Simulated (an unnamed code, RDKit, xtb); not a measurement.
**C4H9NS: ranking a sample of isomers**

A sample of isomers of C4H9NS is drawn. Aim: find which of them has the lowest free energy at 298.15 K, then its properties. The sample is small against all isomers, and the most stable one of this formula need not be in it.

The funnel: GFN2-xTB relaxations, single points with a density functional, relaxations at B3LYP/def2-SVP, harmonic vibrations (at GFN2-xTB), and a last energy at a higher level. All values are calculated.

### 1 Candidates

Isomers were taken from a list of plausible structures; this is a sample, not all of them. That gives 14 candidates.

| label | SMILES | spin |
| --- | --- | --- |
| c089 | CC/N=C\CS | singlet |
| c098 | CC/N=C/CS | singlet |
| c172 | N[C@H]1C[C@H](S)C1 | singlet |
| c292 | CSCC(C)=N | singlet |
| c308 | C=NCCCS | singlet |
| c352 | C/N=C\[C@H](C)S | singlet |
| c355 | CCSCC=N | singlet |
| c357 | CS/C=C\CN | singlet |
| c409 | C=C(CN)SC | singlet |
| c565 | C/N=C\CSC | singlet |
| c593 | N[C@H]1C[C@@H](S)C1 | singlet |
| c637 | C/N=C/CSC | singlet |
| c789 | CC(=S)N(C)C | singlet |
| c991 | C=NCCSC | singlet |

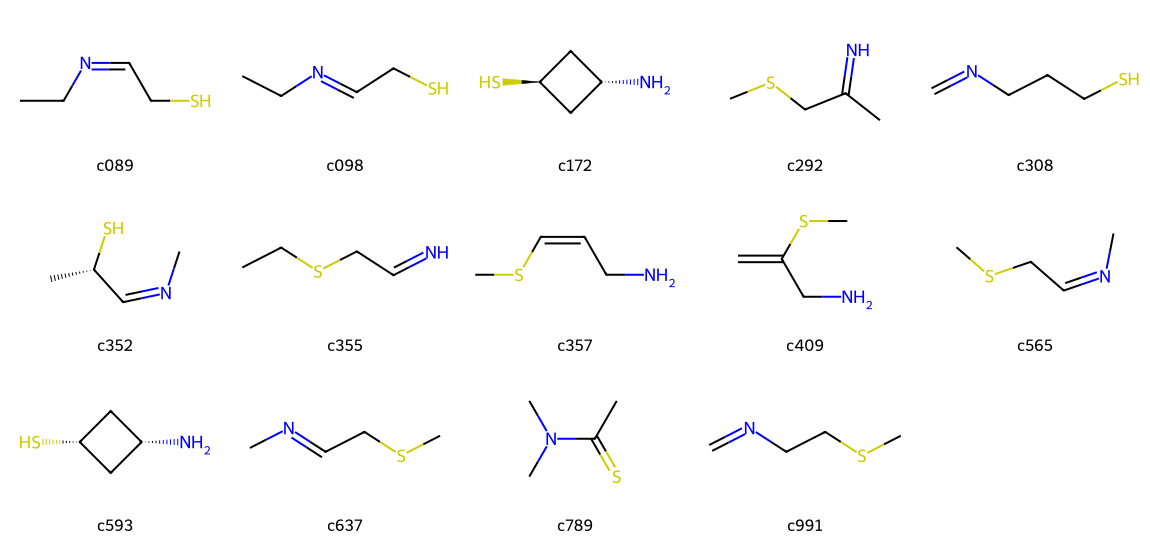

Structural formulas of the candidates.

Candidates are built by distance geometry, with a force field where one applies, in up to four conformers (letters a to d).

### 2 Cheap relaxation of all starts

All 42 starts are relaxed the same way. One of them, c593a (taken from a list of plausible isomers, embedded by distance geometry and MMFF94), in full:

The input, start.xyz:

```xyz
15
c593a
C      0.509694    -0.063678    -2.074325
C     -1.030374    -0.062463    -1.921992
C     -0.759820     0.487428    -0.480591
C      0.605001    -0.252368    -0.513494
N      0.885261    -1.344371    -2.710717
S     -1.881017    -0.225624     0.772490
H      1.903308    -1.565863    -2.709129
H      0.464215    -2.099724    -2.358690
H      0.935980     0.786574    -2.477261
H     -1.582868     0.657429    -2.554948
H     -1.542415    -1.048921    -1.879273
H     -0.670653     1.561099    -0.442280
H     -1.826618    -1.499445     0.437525
H      0.583304    -1.271967    -0.151191
H      1.436513     0.284772    -0.071639
```

Command:

```sh
$ xtb start.xyz --gfn 2 --opt
```

Log, shortened:

```text
* xtb version 6.7.1
[...]
          :  # basis functions                  39          :
[...]
          :  # electrons                        36          :
[...]
          :  Hamiltonian                  GFN2-xTB          :
[...]
          :  net charge                          0          :
          :  unpaired electrons                  0          :
[...]
   *** convergence criteria satisfied after 11 iterations ***
[...]
   *** GEOMETRY OPTIMIZATION CONVERGED AFTER 13 ITERATIONS ***
[...]
   *** convergence criteria satisfied after 3 iterations ***
[...]
         ::                     SUMMARY                     ::
         :::::::::::::::::::::::::::::::::::::::::::::::::::::
         :: total energy             -19.293991527022 Eh    ::
         :: gradient norm              0.000878979487 Eh/a0 ::
         :: HOMO-LUMO gap              4.519974951850 eV    ::
         ::.................................................::
         :: SCC energy               -19.511690575947 Eh    ::
         :: -> isotropic ES            0.015568628499 Eh    ::
         :: -> anisotropic ES          0.003738469354 Eh    ::
         :: -> anisotropic XC          0.014045833094 Eh    ::
         :: -> dispersion             -0.009906852446 Eh    ::
         :: repulsion energy           0.217699048925 Eh    ::
         :: add. restraining           0.000000000000 Eh    ::
         :: total charge               0.000000000000 e     ::
         :::::::::::::::::::::::::::::::::::::::::::::::::::::
[...]
        18        2.0000           -0.3700797             -10.0704 (HOMO)
        19                         -0.2039737              -5.5504 (LUMO)
[...]
     #   Z          covCN         q      C6AA      α(0)
     1   6          3.980     0.054    19.598     6.290
     2   6          3.981    -0.071    21.782     6.631
     3   6          4.044     0.040    19.822     6.324
     4   6          3.979    -0.076    21.875     6.645
     5   7          2.629    -0.336    28.646     7.949
     6  16          1.913    -0.294   153.780    20.872
     7   1          0.860     0.143     1.452     1.888
     8   1          0.860     0.143     1.451     1.887
     9   1          0.924     0.034     2.529     2.487
    10   1          0.925     0.041     2.435     2.440
    11   1          0.925     0.051     2.302     2.372
    12   1          0.925     0.043     2.412     2.429
    13   1          0.923     0.157     1.344     1.813
    14   1          0.924     0.039     2.464     2.455
[...]
     #   Z sym  total        # sym  WBO       # sym  WBO       # sym  WBO
 ---------------------------------------------------------------------------
     1   6      3.981 --     5      1.037     2      0.983     9      0.970
                             4      0.964
     2   6      3.991 --     3      0.994     1      0.983    10      0.980
                            11      0.974
     3   6      3.966 --     4      0.995     2      0.994     6      0.981
                            12      0.970
     4   6      3.991 --     3      0.995    15      0.981    14      0.976
                             1      0.964
     5   7      3.034 --     1      1.037     7      0.963     8      0.963
     6  16      2.031 --     3      0.981    13      0.961
     7   1      0.979 --     5      0.963
     8   1      0.980 --     5      0.963
     9   1      0.999 --     1      0.970
[...]
molecular dipole:
                 x           y           z       tot (Debye)
 q only:        0.522      -0.317      -0.450
   full:        0.835      -0.348      -0.333       2.450
molecular quadrupole (traceless):
[...]
          | TOTAL ENERGY              -19.293991527022 Eh   |
          | GRADIENT NORM               0.000878979487 Eh/α |
          | HOMO-LUMO GAP               4.519974951850 eV   |
           -------------------------------------------------
[...]
```

### 3 The minima found

42 of the 42 relaxations converged. 42 distinct structures remain, the lowest 22 here:

```
label  start         SMILES after     spin  energy (kcal/mol)
c789a  drawn          CC(=S)N(C)C  singlet                0.0
c593a  drawn  N[C@H]1C[C@@H](S)C1  singlet               18.4
c593b  drawn  N[C@H]1C[C@@H](S)C1  singlet               19.2
c098a  drawn            CC/N=C/CS  singlet               19.6
c172a  drawn   N[C@H]1C[C@H](S)C1  singlet               19.8
c352b  drawn      C/N=C\[C@H](C)S  singlet               19.8
c172b  drawn   N[C@H]1C[C@H](S)C1  singlet               20.0
c098c  drawn            CC/N=C/CS  singlet               20.6
c292a  drawn            CSCC(C)=N  singlet               20.7
c352a  drawn      C/N=C\[C@H](C)S  singlet               21.5
c292c  drawn            CSCC(C)=N  singlet               21.6
c098b  drawn            CC/N=C/CS  singlet               21.6
c089b  drawn            CC/N=C\CS  singlet               21.7
c089a  drawn            CC/N=C\CS  singlet               21.8
c089c  drawn            CC/N=C\CS  singlet               22.0
c089d  drawn            CC/N=C\CS  singlet               22.1
c637a  drawn            C/N=C/CSC  singlet               22.2
c292b  drawn            CSCC(C)=N  singlet               22.4
c352c  drawn      C/N=C\[C@H](C)S  singlet               23.3
c292d  drawn            CSCC(C)=N  singlet               24.4
c637b  drawn            C/N=C/CSC  singlet               24.4
c565a  drawn            C/N=C\CSC  singlet               24.9
```

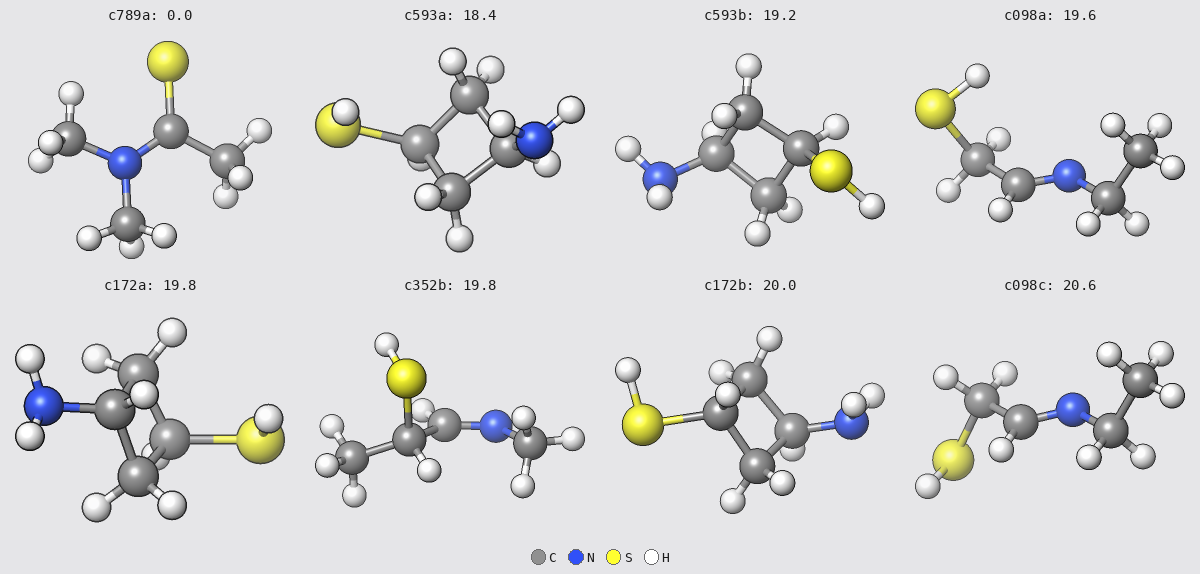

The 8 lowest minima that did not fall apart, with their GFN2-xTB energies in kcal/mol.

### 4 Screening with a density functional

A choice of the minima (the low ones first, few conformers of a pattern, up to a cap) and the lowest that fell apart get a single point at r2SCAN-D4/def2-SVP on the tight-binding geometry, and one at HF/STO-3G for comparison. The lowest singlets are also tried as triplets at the same geometry (label ending in t). Within 30 kcal/mol but not screened, among others: c098b, c089c, c089d, c292b, c352c, c292d, c308b, c565b, c308a, c308d and 8 more. The first, c789a:

The input, input.yaml:

```yaml
crystal:
  periodic: [false, false, false]
  atoms:
    - {symbol: C, position_ang: [-3.321979, -0.047185, 0.508092]}
    - {symbol: C, position_ang: [-2.059560, -0.379122, 1.241506]}
    - {symbol: C, position_ang: [0.232851, -1.186658, 1.143444]}
    - {symbol: C, position_ang: [-1.050359, -0.915613, -0.916867]}
    - {symbol: "N", position_ang: [-1.001927, -0.778269, 0.519890]}
    - {symbol: S, position_ang: [-2.016959, -0.232430, 2.883739]}
    - {symbol: H, position_ang: [-3.187171, 0.840515, -0.111112]}
    - {symbol: H, position_ang: [-4.105226, 0.157356, 1.232445]}
    - {symbol: H, position_ang: [-3.635363, -0.870935, -0.132333]}
    - {symbol: H, position_ang: [0.482277, -2.207414, 0.847861]}
    - {symbol: H, position_ang: [0.112288, -1.143573, 2.224122]}
    - {symbol: H, position_ang: [1.045750, -0.519580, 0.848282]}
    - {symbol: H, position_ang: [-1.551862, -0.065852, -1.377174]}
    - {symbol: H, position_ang: [-1.572038, -1.831120, -1.211545]}
    - {symbol: H, position_ang: [-0.032793, -0.961161, -1.298719]}
basis:
  gaussian: {orbitals: def2-SVP}
hamiltonian: {xc: {name: r2SCAN}, dispersion: d4}
scf: {lower_state_search: off}
```

Command:

```sh
$ dft run input.yaml --threads 4 --pin off --max-ram 7830MiB --events-out events.jsonl --progress --plain --runs-dir runs
```

Log, shortened:

```text
Warning: RAYON_NUM_THREADS=4 ignored (pool sized by the plan → 4); use --threads N
Functional definition: r2SCAN
  name "r2SCAN"
[...]
1531 factors; their error is unknown
[...]
mean field -16608.29835088 eV, -610.3437068858 hartree, gradient 5.2e-6 eV, S^2 0.000000; 0 other end points of the search recorded, 0 dependent functions left out
reference -16608.29836104 eV, -610.3437072592 hartree; 28, 28 occupied and 105, 105 virtual orbitals, 1531 factors
Total energy: -16608.39277066 eV, -610.3471767488 hartree
Checks for a lower state left out: stability, starts, cluster_reference, orbital_swaps, neighbouring_geometries, increment
```

Wall time 2.9 s (4 threads of Arm Neoverse N1, shared host); peak memory 0.17 GiB.

Relative energies in kcal/mol, each column from its lowest structure that stays in one piece:

```csv
label,SMILES,spin,GFN2-xTB,HF/STO-3G,r2SCAN-D4/def2-SVP
c789a,CC(=S)N(C)C,singlet,0.0,12.8,0.0
c292a,CSCC(C)=N,singlet,20.7,5.2,8.8
c292c,CSCC(C)=N,singlet,21.6,4.9,9.6
c098a,CC/N=C/CS,singlet,19.6,10.0,14.1
c098c,CC/N=C/CS,singlet,20.6,10.7,15.8
c637a,C/N=C/CSC,singlet,22.2,8.7,17.2
c352b,C/N=C\[C@H](C)S,singlet,19.8,14.4,18.6
c352a,C/N=C\[C@H](C)S,singlet,21.5,15.3,19.1
c089a,CC/N=C\CS,singlet,21.8,13.6,19.1
c089b,CC/N=C\CS,singlet,21.7,13.2,19.3
c593a,N[C@H]1C[C@@H](S)C1,singlet,18.4,0.0,19.3
c637b,C/N=C/CSC,singlet,24.4,8.9,19.5
c593b,N[C@H]1C[C@@H](S)C1,singlet,19.2,1.0,19.7
c172a,N[C@H]1C[C@H](S)C1,singlet,19.8,2.0,21.3
c172b,N[C@H]1C[C@H](S)C1,singlet,20.0,2.1,21.6
c565a,C/N=C\CSC,singlet,24.9,11.0,22.2
c789at,CC(=S)N(C)C,triplet,–,–,75.1
c292at,CSCC(C)=N,triplet,–,–,103.2
```

### 5 Third filter: density-functional geometries

6 candidates are relaxed at B3LYP/def2-SVP (chosen among the lowest in one piece, one conformer a pattern). The first, c789a:

Changes to input.yaml since step 4:

```diff
@@ -20,3 +20,5 @@
   gaussian: {orbitals: def2-SVP}
-hamiltonian: {xc: {name: r2SCAN}, dispersion: d4}
-scf: {lower_state_search: off}
+magnetization: {spin_polarized: false, initial_magnetization: 0}
+hamiltonian: {xc: {name: B3LYP}}
+scf: {lower_state_search: "off"}
+relax: {f_tol: 0.006}
```

Command:

```sh
$ dft run input.yaml --threads 4 --pin off --max-ram 7830MiB --events-out events.jsonl --progress --plain --runs-dir runs
```

Log, shortened:

```text
Warning: RAYON_NUM_THREADS=4 ignored (pool sized by the plan → 4); use --threads N
[...]
Functional definition: B3LYP
  name "B3LYP"
[...]
1500 factors; integrals over basis functions are off by at most 3.1e-4 eV
[...]
mean field -16613.01451381 eV, -610.5170226769 hartree, gradient 7.5e-6 eV, S^2 0.000000; 0 other end points of the search recorded, 0 dependent functions left out
[...]
reference -16613.01476292 eV, -610.5170318316 hartree; 28, 28 occupied and 105, 105 virtual orbitals, 1500 factors
relax step   1: F+E_penalty+E_count = -16613.01451381 eV  Δ(F+E_penalty+E_count) = +0.000e0 eV  max|allowed force component| = 9.862e-1 eV/Å  Δτ_max = 0.0000 Å  (16 SCF iters, accepted)
[...]
relax step  12: F+E_penalty+E_count = -16613.08369938 eV  Δ(F+E_penalty+E_count) = +2.943e-3 eV  max|allowed force component| = 2.476e-1 eV/Å  Δτ_max = 0.1298 Å  (19 SCF iters, rejected (line search))
[...]
Atom 6 at    -3.102624     0.883827    -0.180646 Å, force    -0.000045     0.000051     0.000035 eV/Å
Atom 7 at    -4.072636     0.389945     1.233423 Å, force     0.000127     0.000129    -0.000202 eV/Å
Atom 8 at    -3.747701    -0.773728    -0.078687 Å, force     0.000160     0.000494     0.000154 eV/Å
Atom 9 at     0.375034    -2.341934     0.945005 Å, force     0.000149     0.000353    -0.000079 eV/Å
Atom 10 at     0.162149    -1.100855     2.224842 Å, force     0.000262    -0.000083    -0.000003 eV/Å
Atom 11 at     1.067953    -0.708982     0.718623 Å, force     0.000368     0.000204     0.000415 eV/Å
Atom 12 at    -1.962777    -0.570258    -1.358404 Å, force     0.004066    -0.001602     0.000607 eV/Å
Atom 13 at    -0.861644    -1.964510    -1.234975 Å, force    -0.000691     0.004891     0.000752 eV/Å
Atom 14 at    -0.200622    -0.313952    -1.345208 Å, force    -0.003596    -0.002499     0.000854 eV/Å
Dipole moment:     0.225789    -0.134011    -0.914911 e Å
Checks for a lower state left out: stability, starts, cluster_reference, orbital_swaps, neighbouring_geometries, increment
```

It took 2.4 min on 4 threads of Arm Neoverse N1, shared host; peak memory 0.34 GiB.

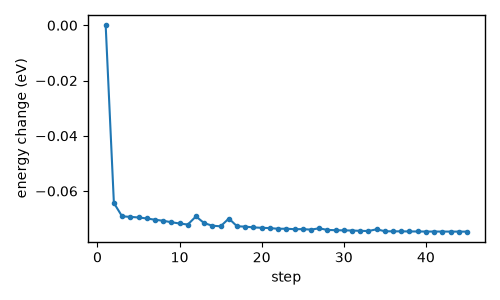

Energy along the run, all evaluated steps.

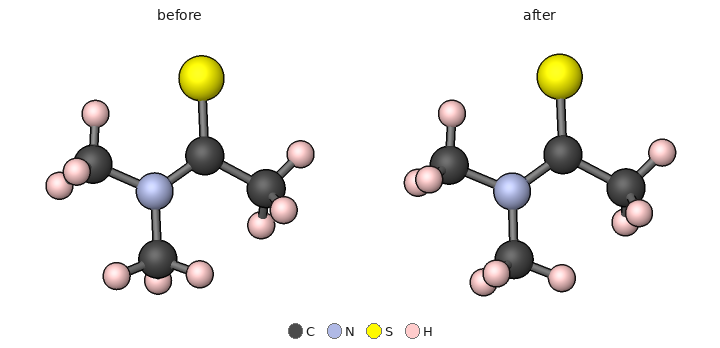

Before and after, at one scale.

After the run. Bond lengths: C1–C2 1.518 Å, C2–N5 1.361 Å, C3–N5 1.456 Å, C4–N5 1.455 Å, C2–S6 1.669 Å, C1–H7 1.103 Å, C1–H8 1.094 Å, C1–H9 1.103 Å, C3–H10 1.105 Å, C3–H11 1.096 Å, C3–H12 1.104 Å, C4–H13 1.093 Å, C4–H14 1.105 Å, C4–H15 1.105 Å. Some angles: C1–C2–N5 116.9°, C1–C2–S6 119.1°, N5–C2–S6 124.1°, C2–N5–C3 122.0°, C2–N5–C4 124.6°, C3–N5–C4 113.4°, C2–C1–H7 111.7°, C2–C1–H8 108.7°, C2–C1–H9 111.6°, N5–C3–H10 110.4°.

### 6 After refinement

```csv
label,spin,r2SCAN-D4/def2-SVP (kcal/mol),"B3LYP/def2-SVP, relaxed (kcal/mol)",time
c789a,singlet,0.0,0.0,2.4 min
c292a,singlet,8.8,6.6,33 s
c098a,singlet,14.1,9.8,34 s
c637a,singlet,17.2,13.4,33 s
c089a,singlet,19.1,14.6,65 s
c352b,singlet,18.6,15.6,2.4 min
```

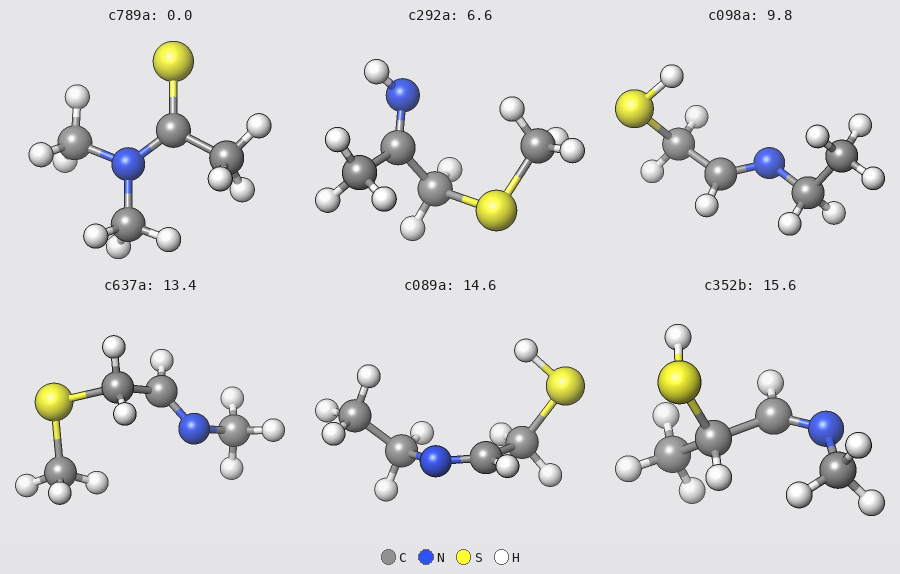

The relaxed structures, with energies at B3LYP/def2-SVP in kcal/mol.

### 7 Are they minima? Harmonic frequencies

The lowest few in one piece go on as finalists (c637a, c089a, c352b drop out). In this search the thermal terms come from GFN2-xTB at its own nearest minimum. The first, c789a:

The input, start.xyz:

```xyz
15
c789a
C     -3.320469     0.053899     0.512982
C     -2.081301    -0.383283     1.272580
C      0.215640    -1.266977     1.142847
C     -1.023017    -0.917252    -0.920855
N     -1.026046    -0.817720     0.530513
S     -2.084009    -0.309261     2.939592
H     -3.102624     0.883827    -0.180646
H     -4.072636     0.389945     1.233423
H     -3.747701    -0.773728    -0.078687
H      0.375034    -2.341934     0.945005
H      0.162149    -1.100855     2.224842
H      1.067953    -0.708982     0.718623
H     -1.962777    -0.570258    -1.358404
H     -0.861644    -1.964510    -1.234975
H     -0.200622    -0.313952    -1.345208
```

Command:

```sh
$ xtb start.xyz --gfn 2 --ohess tight
```

Log, shortened:

```text
* xtb version 6.7.1
[...]
          :  # basis functions                  39          :
[...]
          :  # electrons                        36          :
[...]
          :  Hamiltonian                  GFN2-xTB          :
[...]
          :  net charge                          0          :
          :  unpaired electrons                  0          :
[...]
   *** convergence criteria satisfied after 11 iterations ***
[...]
   *** GEOMETRY OPTIMIZATION CONVERGED AFTER 5 ITERATIONS ***
[...]
   *** convergence criteria satisfied after 3 iterations ***
[...]
         ::                     SUMMARY                     ::
         :::::::::::::::::::::::::::::::::::::::::::::::::::::
         :: total energy             -19.322823441478 Eh    ::
         :: gradient norm              0.000189038099 Eh/a0 ::
         :: HOMO-LUMO gap              2.314004164646 eV    ::
         ::.................................................::
         :: SCC energy               -19.564111551546 Eh    ::
         :: -> isotropic ES            0.017098584944 Eh    ::
         :: -> anisotropic ES          0.001646750761 Eh    ::
         :: -> anisotropic XC          0.011687184778 Eh    ::
         :: -> dispersion             -0.010006192413 Eh    ::
         :: repulsion energy           0.241288110067 Eh    ::
         :: add. restraining           0.000000000000 Eh    ::
         :: total charge               0.000000000000 e     ::
         :::::::::::::::::::::::::::::::::::::::::::::::::::::
[...]
        18        2.0000           -0.3335091              -9.0752 (HOMO)
        19                         -0.2484706              -6.7612 (LUMO)
[...]
molecular dipole:
                 x           y           z       tot (Debye)
 q only:        0.535      -0.297      -1.892
   full:        0.507      -0.314      -2.251       5.919
molecular quadrupole (traceless):
[...]
          | TOTAL ENERGY              -19.322823441493 Eh   |
          | TOTAL ENTHALPY            -19.189905625440 Eh   |
          | TOTAL FREE ENERGY         -19.229851852949 Eh   |
          | GRADIENT NORM               0.000189024235 Eh/α |
[...]
```

### 8 Zero-point energy and free-energy terms

As xtb prints them, at 298.15 K, with its own treatment of low modes:

```
label       SMILES     spin  lowest mode (cm⁻¹)  zero-point (kcal/mol)  G − E (kcal/mol)
c789a  CC(=S)N(C)C  singlet                 76i                   78.2              58.3
c292a    CSCC(C)=N  singlet                  67                   77.4              56.8
c098a    CC/N=C/CS  singlet                  39                   76.0              55.3
```

c789a keeps an imaginary mode, so the thermal terms were not taken at a true minimum.

### 9 Last filter: a higher level

Each finalist gets a single point at CCSD(T)/def2-SVP + MP2/def2-TZVPP - MP2/def2-SVP.

c789a, CCSD(T)/def2-SVP:

The input, input.yaml:

```yaml
crystal:
  periodic: [false, false, false]
  atoms:
    - {symbol: C, position_ang: [-3.320469, 0.053899, 0.512982]}
    - {symbol: C, position_ang: [-2.081301, -0.383283, 1.272580]}
    - {symbol: C, position_ang: [0.215640, -1.266977, 1.142847]}
    - {symbol: C, position_ang: [-1.023017, -0.917252, -0.920855]}
    - {symbol: N, position_ang: [-1.026046, -0.817720, 0.530513]}
    - {symbol: S, position_ang: [-2.084009, -0.309261, 2.939592]}
    - {symbol: H, position_ang: [-3.102624, 0.883827, -0.180646]}
    - {symbol: H, position_ang: [-4.072636, 0.389945, 1.233423]}
    - {symbol: H, position_ang: [-3.747701, -0.773728, -0.078687]}
    - {symbol: H, position_ang: [0.375034, -2.341934, 0.945005]}
    - {symbol: H, position_ang: [0.162149, -1.100855, 2.224842]}
    - {symbol: H, position_ang: [1.067953, -0.708982, 0.718623]}
    - {symbol: H, position_ang: [-1.962777, -0.570258, -1.358404]}
    - {symbol: H, position_ang: [-0.861644, -1.964510, -1.234975]}
    - {symbol: H, position_ang: [-0.200622, -0.313952, -1.345208]}
basis:
  gaussian:
    orbitals: def2-SVP
correlation:
  method: ccsd_t
  frozen_orbitals: {H: 0, C: 1, S: 5, "N": 1}
```

Command:

```sh
$ dft run input.yaml --threads 4 --pin off --max-ram 7830MiB --events-out events.jsonl --progress --plain --runs-dir runs
```

Log, shortened:

```text
Warning: RAYON_NUM_THREADS=4 ignored (pool sized by the plan → 4); use --threads N
Functional definition: HF
  name "HF"
[...]
1358 factors; integrals over basis functions are off by at most 1.5e-3 eV
[...]
mean field -16555.32647266 eV, -608.3970262669 hartree, gradient 3.2e-6 eV, S^2 0.000000; 0 other end points of the search recorded, 0 dependent functions left out
10 core orbitals not correlated: weight in the atoms' cores, before any rotation towards them, 1.000 or more for the frozen orbitals, at most 0.000 for the correlated occupied ones
reference -16555.32647266 eV, -608.3970262669 hartree; 18, 18 occupied and 105, 105 virtual orbitals, 1358 factors
second order -23.49516600 eV of doubles, -0.00000000 eV of singles
cycle   1  -24.39844592 eV  change   -9.0e-1 eV  update   1.3e-1
[...]
cycle  10  -25.25429376 eV  change    2.6e-5 eV  update   3.2e-5
perturbative correction -0.89900200 eV, -0.0330377141 hartree
Total energy: -16581.47976842 eV, -609.3581421587 hartree
```

It took 29 s on 4 threads of Arm Neoverse N1, shared host; peak memory 0.97 GiB.

[end of part 1 of 2]
